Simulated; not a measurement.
**Geometry relaxation, with input and output: Be3N2 (part 1 of 3)**

Be3N2 (P1, 10 atoms in the cell), computed with DFT, PBEsol, plane waves, PAW, no spin polarisation.

The structure was built on a prototype by a generator. Figures and captions count atoms from 1; the log counts them from 0 in places.

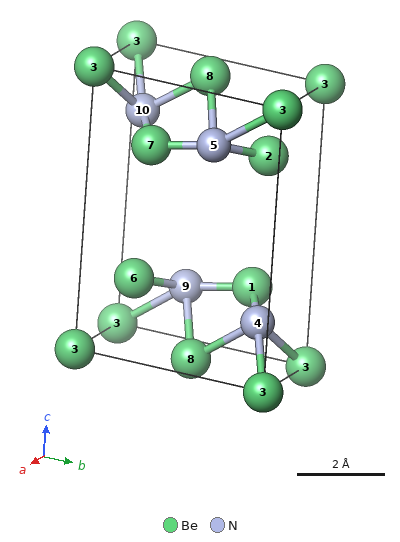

Figure 1. The input geometry (ball-and-stick view of the cell of the calculation, set on other vectors, seen slightly off an axis; atoms are numbered from 1 in the order of the input). An atom can appear more than once, as a periodic image.

### Input file
```yaml
crystal:
  lattice:
    - [1.375897497, 0.7289734558, 6.3986011005]
    - [-2.7057855261, 1.4273749765, 12.7910240021]
    - [-0.0017356692, -1.6682716011, 6.4254340276]
  atoms:
    - { symbol: Be, position: [0.5940982071, 0.2822124324, 0.593777958] }
    - { symbol: Be, position: [0.4462623849, 0.1886148742, 0.4266584486] }
    - { symbol: Be, position: [0.0066342451, -0.0003438358, -0.004513451] }
    - { symbol: "N", position: [0.2743884914, 0.1398566748, 0.2585413576] }
    - { symbol: "N", position: [0.7377162385, 0.3657328463, 0.721583212] }
    - { symbol: Be, position: [0.5984120466, 0.7936286279, 0.5666034984] }
    - { symbol: Be, position: [0.4131362957, 0.7017453766, 0.4296202531] }
    - { symbol: Be, position: [-0.0033646621, 0.4991058934, 0.0104543501] }
    - { symbol: "N", position: [0.2658243703, 0.6355613206, 0.2693062953] }
    - { symbol: "N", position: [0.7442803462, 0.8568698533, 0.7304453383] }
kpoints:
  mp_grid: { grid: [8, 4, 8] }
hamiltonian:
  xc: pbesol
scf:
  occupations: { method: fermi_dirac, width: 0.05 }
relax:
  f_tol: 0.01
  cell: {}
  max_steps: 120
output:
  write_density: true
  write_potential: true
  elf: true
  volumetric_format: npy
```

Run on 2 threads of Arm Neoverse V1, 24 GiB of memory available, shared host.

Command:
```bash
dft run input.yaml --threads 2 --pin off --max-ram 2211MiB --backend cpu --events-out ev --progress --plain --runs-dir out
```

### What the program printed
```
basis.fft_grid_basis auto: the FFT boxes are laid along the combinations [[1, 0, 0], [-2, 1, 0], [-1, 0, 1]] of the cell's own vectors, 6.585, 5.458 and 2.765 Å long. The dense box has 45×40×20 points. Along the cell's own vectors, as sized, it would have 45×90×45, 5.06 times as many. basis.fft_grid_basis: typed keeps the cell's own vectors: state it where this run's energies or levels are differenced outside the engine with another run's, or held beside a run that keeps those vectors. Those combinations have planes normal to reciprocal vector 3, as the cell's own vectors have. Each planar average written beside output.write_density, output.write_potential has a row for each plane of the box: 20. The volumetric files lie along those combinations, not along the cell's own vectors: a cube or XSF file states them, and fields.json those of NumPy files.
Engine: dft, aarch64-unknown-linux-gnu
Pseudopotentials: kind: paw
Pseudopotential: Be, paw, valence charge 2, recommended cutoff 420 eV (normal), Be.paw
Pseudopotential: N, paw, valence charge 5, recommended cutoff 420 eV (normal), N.paw
Functional definition: PBEsol
  exchange = pbesol_x
  correlation = pbesol_c
Crystal: 10 atoms, lattice volume = 83.536 Å³
Basis set: ecut = 420 eV, 1625 PW (Γ), FFT grids on a1, −2a1+a2, −a1+a3, exchange–correlation on 90×80×40 points (8 copies of the dense FFT grid, shifted against one another)
Bands: 26, of which v1, the nominal top of the filled ones, is band 16 counted from 1 (15 counted from 0)
Symmetry: 1 space group operations
Space group: P1 (ITA 1), of the structure as read, at distance tolerance 4.4e-5 Å
k-points: 132 of 256 (time reversal used)
Non-local potential: Be, projectors of the file, l = 0: 2, l = 1: 2, l = 2: 1
Non-local potential: N, projectors of the file, l = 0: 2, l = 1: 2, l = 2: 1
PAW form: soft (Blöchl's): semilocal exchange-correlation on the pseudo side does not see the compensation charge
PAW frozen core: Be, regenerated for the run's functional, and the local potential with it (the file was generated under x = pbe(κ = 0.804, μ = 0.2195149727645171), c = pbe(β = 0.06672455060314922))
PAW frozen core: N, regenerated for the run's functional, and the local potential with it (the file was generated under x = pbe(κ = 0.804, μ = 0.2195149727645171), c = pbe(β = 0.06672455060314922))
PAW one-centre angular grid: Be, 110 points (default); XC on 64 Gauss nodes
PAW one-centre angular grid: N, 110 points (default); XC on 64 Gauss nodes
Initial density: superposition of atomic densities (neutral atoms: chi_scale 0, normalization atom), corrected by the library's trained network
Initial wavefunctions: pseudopotential atomic-orbital guess
Functional: x = pbesol(κ = 0.804, μ = 0.12345679012345678), c = pbesol(β = 0.046)
SCF iter   1: F=—  HF=-2063.706371 eV  |F-HF|=—  |Δ(HF+E_count)|=         —  Δρ=1.03e-2  dr2=8.29e-2  ethr=1.77e-3  ⟨swp⟩=8.3  Hψ=21722  notcnv=0  defer=100
preconditioner: auto → none  [insulator: Δε(μ)=1.769 eV  Ē_g=13.517 eV  σ=0.050 eV  W_gap=1.00  n_scr=14 (ndim 8)  ℏωp=23.0 eV  f_vac=0.000  D(μ)=0.00/eV (n_scr^D=0)  ε∞_Penn≈3.9]
SCF iter   2: F=—  HF=-2063.682911 eV  |F-HF|=—  |Δ(HF+E_count)|=   2.35e-2  Δρ=2.13e-3  dr2=2.48e-3  ethr=2.59e-4  ⟨swp⟩=2.9  Hψ=7044  notcnv=0  defer=509
SCF iter   3: F=—  HF=-2063.681919 eV  |F-HF|=—  |Δ(HF+E_count)|=   9.93e-4  Δρ=7.76e-4  dr2=4.77e-4  ethr=7.76e-6  ⟨swp⟩=2.0  Hψ=4481  notcnv=0  defer=511
SCF iter   4: F=—  HF=-2063.681722 eV  |F-HF|=—  |Δ(HF+E_count)|=   1.96e-4  Δρ=3.87e-4  dr2=6.81e-5  ethr=1.49e-6  ⟨swp⟩=2.0  Hψ=4246  notcnv=0  defer=511
SCF iter   5: F=—  HF=-2063.681680 eV  |F-HF|=—  |Δ(HF+E_count)|=   4.25e-5  Δρ=6.70e-5  dr2=2.15e-6  ethr=2.13e-7  ⟨swp⟩=2.2  Hψ=4541  notcnv=0  defer=511
SCF iter   6: F=-2063.681681 eV  HF=-2063.681681 eV  |F-HF|=1.06e-8  |Δ(HF+E_count)|=   1.45e-6  Δρ=6.73e-6  dr2=3.10e-8  ethr=3.13e-10  ⟨swp⟩=7.3  Hψ=20714  notcnv=0
SCF 1 converged in 6 iterations: F = -2063.681681 eV  dr2 = 3.10e-8
  greatest PAW one-centre occupation: 0.788 electrons in one spin orbital (limit 2), on the N atom at site 9 (counted from 0), in its partial waves of l = 0
relax step   1: F+E_penalty+E_count = -2063.68168144 eV  Δ(F+E_penalty+E_count) = +0.000e0 eV  max|allowed force component| = 1.549e0 eV/Å  Δτ_max = 0.0000 Å  P = -0.400 GPa  Ω = 83.536 Å³  (6 SCF iters, dr2 threshold 1.00e-7 eV, accepted)
Crystal: 10 atoms, lattice volume = 83.591 Å³
Basis set: ecut = 420 eV, 1629 PW (Γ), FFT grids on a1, −2a1+a2, −a1+a3, exchange–correlation on 90×80×40 points (8 copies of the dense FFT grid, shifted against one another)
Initial density: handed on by an earlier stage of this run
Initial wavefunctions: those handed on with the density
iter 1 solved again at ethr=1.22e-4 eV; its pass at ethr=3.10e-3 eV (dr2=3.91e-2 eV) is discarded
SCF iter   1: F=—  HF=-2063.831180 eV  |F-HF|=—  |Δ(HF+E_count)|=         —  Δρ=5.62e-3  dr2=3.98e-2  ethr=1.22e-4  ⟨swp⟩=2.2  Hψ=18520  notcnv=0
preconditioner: auto → none  [insulator: Δε(μ)=2.358 eV  Ē_g=13.655 eV  σ=0.050 eV  W_gap=1.00  n_scr=14 (ndim 8)  ℏωp=23.0 eV  f_vac=0.000  D(μ)=0.00/eV (n_scr^D=0)  ε∞_Penn≈3.8]
SCF iter   2: F=—  HF=-2063.821159 eV  |F-HF|=—  |Δ(HF+E_count)|=   1.00e-2  Δρ=1.67e-3  dr2=5.49e-3  ethr=1.22e-4  ⟨swp⟩=2.2  Hψ=6276  notcnv=0
SCF iter   3: F=—  HF=-2063.820016 eV  |F-HF|=—  |Δ(HF+E_count)|=   1.14e-3  Δρ=9.47e-4  dr2=4.72e-4  ethr=1.71e-5  ⟨swp⟩=2.2  Hψ=4524  notcnv=0
SCF iter   4: F=—  HF=-2063.819863 eV  |F-HF|=—  |Δ(HF+E_count)|=   1.53e-4  Δρ=3.05e-4  dr2=4.29e-5  ethr=1.47e-6  ⟨swp⟩=2.1  Hψ=5102  notcnv=0
SCF iter   5: F=—  HF=-2063.819867 eV  |F-HF|=—  |Δ(HF+E_count)|=   4.00e-6  Δρ=5.48e-5  dr2=1.42e-6  ethr=1.34e-7  ⟨swp⟩=2.0  Hψ=5452  notcnv=0
SCF iter   6: F=-2063.819867 eV  HF=-2063.819867 eV  |F-HF|=7.34e-9  |Δ(HF+E_count)|=   3.61e-7  Δρ=1.10e-5  dr2=5.65e-8  ethr=3.12e-9  ⟨swp⟩=9.1  Hψ=19620  notcnv=0
SCF 2 converged in 6 iterations: F = -2063.819867 eV  dr2 = 5.65e-8
  greatest PAW one-centre occupation: 0.787 electrons in one spin orbital (limit 2), on the N atom at site 9 (counted from 0), in its partial waves of l = 0
relax step   2: F+E_penalty+E_count = -2063.81986737 eV  Δ(F+E_penalty+E_count) = -1.382e-1 eV  max|allowed force component| = 8.667e-1 eV/Å  Δτ_max = 0.0384 Å  P = -0.661 GPa  Ω = 83.591 Å³  energy of the carried Pulay correction = -1.497e-4 eV  (6 SCF iters, dr2 threshold 1.00e-6 eV, accepted)
[... from here on the SCF iterations and repeated set-up lines of each step are left out, up to the last step ...]
SCF 3 converged in 6 iterations: F = -2063.865040 eV  dr2 = 4.05e-7
relax step   3: F+E_penalty+E_count = -2063.86504029 eV  Δ(F+E_penalty+E_count) = -4.517e-2 eV  max|allowed force component| = 3.273e-1 eV/Å  Δτ_max = 0.1634 Å  P = +0.456 GPa  Ω = 83.558 Å³  energy of the carried Pulay correction = -6.155e-5 eV  (6 SCF iters, dr2 threshold 1.00e-6 eV, accepted)
SCF 4 converged in 6 iterations: F = -2063.893125 eV  dr2 = 8.75e-8
relax step   4: F+E_penalty+E_count = -2063.89312494 eV  Δ(F+E_penalty+E_count) = -2.808e-2 eV  max|allowed force component| = 1.572e-1 eV/Å  Δτ_max = 0.0413 Å  P = +0.367 GPa  Ω = 81.855 Å³  energy of the carried Pulay correction = +4.623e-3 eV  (6 SCF iters, dr2 threshold 1.00e-6 eV, accepted)
SCF 5 converged in 6 iterations: F = -2063.931246 eV  dr2 = 1.96e-7
relax step   5: F+E_penalty+E_count = -2063.93124615 eV  Δ(F+E_penalty+E_count) = -3.812e-2 eV  max|allowed force component| = 1.220e-1 eV/Å  Δτ_max = 0.1218 Å  P = +0.285 GPa  Ω = 81.892 Å³  energy of the carried Pulay correction = +4.518e-3 eV  (6 SCF iters, dr2 threshold 1.00e-6 eV, accepted)
SCF 6 converged in 6 iterations: F = -2063.957441 eV  dr2 = 8.36e-8
relax step   6: F+E_penalty+E_count = -2063.95744071 eV  Δ(F+E_penalty+E_count) = -2.619e-2 eV  max|allowed force component| = 2.050e-1 eV/Å  Δτ_max = 0.0998 Å  P = +0.222 GPa  Ω = 81.339 Å³  energy of the carried Pulay correction = +6.060e-3 eV  (6 SCF iters, dr2 threshold 1.00e-6 eV, accepted)
SCF 7 converged in 6 iterations: F = -2064.048208 eV  dr2 = 2.12e-7
relax step   7: F+E_penalty+E_count = -2064.04820781 eV  Δ(F+E_penalty+E_count) = -9.077e-2 eV  max|allowed force component| = 2.279e-1 eV/Å  Δτ_max = 0.1128 Å  P = -0.412 GPa  Ω = 79.288 Å³  energy of the carried Pulay correction = +1.186e-2 eV  (6 SCF iters, dr2 threshold 1.00e-6 eV, accepted)
SCF 8 converged in 6 iterations: F = -2064.241844 eV  dr2 = 1.71e-7
relax step   8: F+E_penalty+E_count = -2064.24184377 eV  Δ(F+E_penalty+E_count) = -1.936e-1 eV  max|allowed force component| = 3.350e-1 eV/Å  Δτ_max = 0.1187 Å  P = -0.899 GPa  Ω = 75.987 Å³  energy of the carried Pulay correction = +2.152e-2 eV  (6 SCF iters, dr2 threshold 1.00e-6 eV, accepted)
SCF 9 converged in 6 iterations: F = -2064.538539 eV  dr2 = 1.14e-7
relax step   9: F+E_penalty+E_count = -2064.53853891 eV  Δ(F+E_penalty+E_count) = -2.967e-1 eV  max|allowed force component| = 6.137e-1 eV/Å  Δτ_max = 0.1120 Å  P = +0.245 GPa  Ω = 72.076 Å³  energy of the carried Pulay correction = +3.349e-2 eV  (6 SCF iters, dr2 threshold 1.00e-6 eV, accepted)
SCF 10 converged in 6 iterations: F = -2064.974791 eV  dr2 = 5.42e-8
relax step  10: F+E_penalty+E_count = -2064.97479103 eV  Δ(F+E_penalty+E_count) = -4.363e-1 eV  max|allowed force component| = 9.520e-1 eV/Å  Δτ_max = 0.1252 Å  P = +0.945 GPa  Ω = 68.439 Å³  energy of the carried Pulay correction = +4.519e-2 eV  (6 SCF iters, dr2 threshold 1.00e-6 eV, accepted)
SCF 11 converged in 6 iterations: F = -2065.577352 eV  dr2 = 1.03e-7
relax step  11: F+E_penalty+E_count = -2065.57735213 eV  Δ(F+E_penalty+E_count) = -6.026e-1 eV  max|allowed force component| = 1.138e0 eV/Å  Δτ_max = 0.1508 Å  P = +3.406 GPa  Ω = 64.964 Å³  energy of the carried Pulay correction = +5.690e-2 eV  (6 SCF iters, dr2 threshold 1.00e-6 eV, accepted)
SCF 12 converged in 6 iterations: F = -2065.929162 eV  dr2 = 1.14e-7
relax step  12: F+E_penalty+E_count = -2065.92916203 eV  Δ(F+E_penalty+E_count) = -3.518e-1 eV  max|allowed force component| = 4.478e-1 eV/Å  Δτ_max = 0.1948 Å  P = -1.547 GPa  Ω = 65.640 Å³  energy of the carried Pulay correction = +5.458e-2 eV  (6 SCF iters, dr2 threshold 1.00e-6 eV, accepted)
SCF 13 converged in 6 iterations: F = -2065.959105 eV  dr2 = 1.62e-8
relax step  13: F+E_penalty+E_count = -2065.95910480 eV  Δ(F+E_penalty+E_count) = -2.994e-2 eV  max|allowed force component| = 5.645e-2 eV/Å  Δτ_max = 0.0365 Å  P = +0.513 GPa  Ω = 65.082 Å³  energy of the carried Pulay correction = +5.649e-2 eV  (6 SCF iters, dr2 threshold 1.00e-6 eV, accepted)
SCF 14 converged in 6 iterations: F = -2065.960092 eV  dr2 = 6.84e-10
relax step  14: F+E_penalty+E_count = -2065.96009191 eV  Δ(F+E_penalty+E_count) = -9.871e-4 eV  max|allowed force component| = 5.877e-3 eV/Å  Δτ_max = 0.0060 Å  P = +0.039 GPa  Ω = 65.184 Å³  energy of the carried Pulay correction = +5.614e-2 eV  (6 SCF iters, dr2 threshold 1.00e-6 eV, accepted)
SCF 15 converged in 6 iterations: F = -2065.960089 eV  dr2 = 1.90e-12
relax step  15: F+E_penalty+E_count = -2065.96008881 eV  Δ(F+E_penalty+E_count) = +3.100e-6 eV  max|allowed force component| = 6.107e-4 eV/Å  Δτ_max = 0.0008 Å  P = +0.000 GPa  Ω = 65.189 Å³  energy of the carried Pulay correction = +5.612e-2 eV  (6 SCF iters, accepted)
SCF 16 converged in 7 iterations: F = -2065.996053 eV  dr2 = 9.83e-12
relax step  16: F+E_penalty+E_count = -2065.99605308 eV  Δ(F+E_penalty+E_count) = -3.596e-2 eV  max|allowed force component| = 1.960e-3 eV/Å  Δτ_max = 0.0000 Å  P = +0.645 GPa  Ω = 65.189 Å³  stress off target by 1.29e0 GPa  SCF on the basis re-selected at this cell (its energy is not comparable with the rows above)  (7 SCF iters)
SCF 17 converged in 6 iterations: F = -2065.997099 eV  dr2 = 6.64e-10
relax step  17: F+E_penalty+E_count = -2065.99709905 eV  Δ(F+E_penalty+E_count) = -1.046e-3 eV  max|allowed force component| = 1.679e-3 eV/Å  Δτ_max = 0.0043 Å  P = +0.071 GPa  Ω = 65.387 Å³  energy of the carried Pulay correction = -7.531e-4 eV  (6 SCF iters, dr2 threshold 1.00e-6 eV, accepted)
SCF 18 converged in 6 iterations: F = -2065.997027 eV  dr2 = 9.47e-12
relax step  18: F+E_penalty+E_count = -2065.99702727 eV  Δ(F+E_penalty+E_count) = +7.177e-5 eV  max|allowed force component| = 2.172e-4 eV/Å  Δτ_max = 0.0007 Å  P = +0.002 GPa  Ω = 65.413 Å³  energy of the carried Pulay correction = -8.527e-4 eV  (6 SCF iters, accepted)
SCF 19 converged in 6 iterations: F = -2065.997947 eV  dr2 = 1.20e-13
relax step  19: F+E_penalty+E_count = -2065.99794660 eV  Δ(F+E_penalty+E_count) = -9.193e-4 eV  max|allowed force component| = 2.367e-4 eV/Å  Δτ_max = 0.0000 Å  P = +0.026 GPa  Ω = 65.413 Å³  stress off target by 5.49e-2 GPa  SCF on the basis re-selected at this cell (its energy is not comparable with the rows above)  (6 SCF iters)
SCF 20 converged in 6 iterations: F = -2065.997912 eV  dr2 = 1.26e-12
relax step  20: F+E_penalty+E_count = -2065.99791242 eV  Δ(F+E_penalty+E_count) = +3.417e-5 eV  max|allowed force component| = 4.871e-5 eV/Å  Δτ_max = 0.0003 Å  P = +0.001 GPa  Ω = 65.423 Å³  energy of the carried Pulay correction = -3.792e-5 eV  (6 SCF iters, accepted)
iter 1 solved again at ethr=3.01e-7 eV; its pass at ethr=3.10e-3 eV (dr2=9.64e-5 eV) is discarded
SCF iter   1: F=—  HF=-2065.997927 eV  |F-HF|=—  |Δ(HF+E_count)|=         —  Δρ=2.55e-6  dr2=6.48e-10  ethr=3.01e-7  ⟨swp⟩=3.1  Hψ=28418  notcnv=0
eigensolver tolerance schedule: the retry pair's looser diagonalisation over-reported the residual by 148927.07 of it (diagonalisation noise at an unbounded share of the residual, at the tolerance the schedule requests for it); recorded, not acted on — ethr = c·dr2/N_el stays at c = 1.0e-1
SCF iter   2: F=—  HF=-2065.997969 eV  |F-HF|=—  |Δ(HF+E_count)|=   4.27e-5  Δρ=1.21e-6  dr2=1.78e-10  ethr=2.02e-12  ⟨swp⟩=3.4  Hψ=7607  notcnv=0
iter 3 did not close the SCF: its close was put off for the readings that it lacked (scf_convergence_deferred on its scf_iter line)
SCF iter   3: F=-2065.997969 eV  HF=-2065.997969 eV  |F-HF|=6.87e-11  |Δ(HF+E_count)|=  2.24e-10  Δρ=5.62e-7  dr2=2.86e-11  ethr=1.00e-12  ⟨swp⟩=2.0  Hψ=4852  notcnv=0
iter 4 did not close the SCF: its close was put off for the readings that it lacked (scf_convergence_deferred on its scf_iter line)
SCF iter   4: F=-2065.997969 eV  HF=-2065.997969 eV  |F-HF|=2.27e-12  |Δ(HF+E_count)|=  7.32e-11  Δρ=8.60e-8  dr2=3.89e-12  ethr=1.00e-12  ⟨swp⟩=1.0  Hψ=3432  notcnv=0
iter 5 did not close the SCF: its close was put off for the readings that it lacked (scf_convergence_deferred on its scf_iter line)
SCF iter   5: F=-2065.997969 eV  HF=-2065.997969 eV  |F-HF|=4.55e-13  |Δ(HF+E_count)|=    0.00e0  Δρ=1.87e-8  dr2=1.55e-13  ethr=1.00e-12  ⟨swp⟩=1.0  Hψ=3432  notcnv=0
iter 6 did not close the SCF: its close was put off for the readings that it lacked (scf_convergence_deferred on its scf_iter line)
SCF iter   6: F=-2065.997969 eV  HF=-2065.997969 eV  |F-HF|=9.09e-13  |Δ(HF+E_count)|=  9.09e-13  Δρ=6.52e-9  dr2=1.78e-14  ethr=1.00e-12  ⟨swp⟩=1.0  Hψ=3432  notcnv=0
SCF iter   7: F=-2065.997969 eV  HF=-2065.997969 eV  |F-HF|=4.55e-13  |Δ(HF+E_count)|=  9.09e-13  Δρ=2.18e-9  dr2=1.71e-15  ethr=1.00e-12  ⟨swp⟩=2.0  Hψ=9533  notcnv=0
SCF 21 converged in 7 iterations: F = -2065.997969 eV  dr2 = 1.71e-15
relax step  21: F+E_penalty+E_count = -2065.99796934 eV  Δ(F+E_penalty+E_count) = -5.691e-5 eV  max|allowed force component| = 4.563e-5 eV/Å  Δτ_max = 0.0000 Å  P = +0.002 GPa  Ω = 65.423 Å³  stress off target by 4.16e-3 GPa  SCF on the basis re-selected at this cell (its energy is not comparable with the rows above)  (7 SCF iters)
```

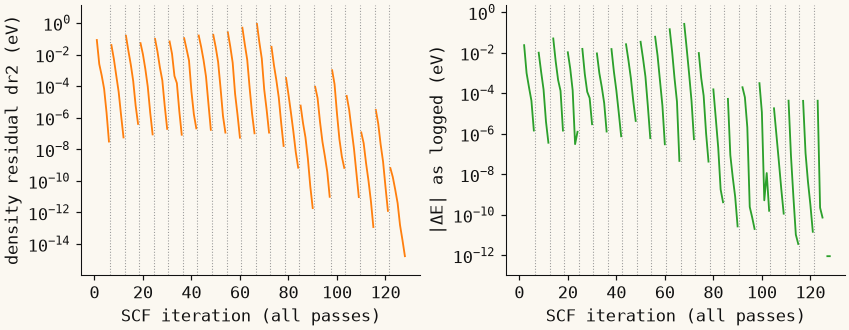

Figure 2. Convergence of the self-consistent field: density residual dr2 and size of the energy change against the SCF iteration. The dotted lines part the SCF passes of the relaxation: geometry steps, rejected trials and re-solves on a re-selected basis. The 21 passes take 6 to 7 iterations each, 128 in all.

The PBEsol relaxation behind this (10 atoms in its input) took 5.4 min on 2 threads of Arm Neoverse V1. The machine was shared with other jobs. The program was a development build.
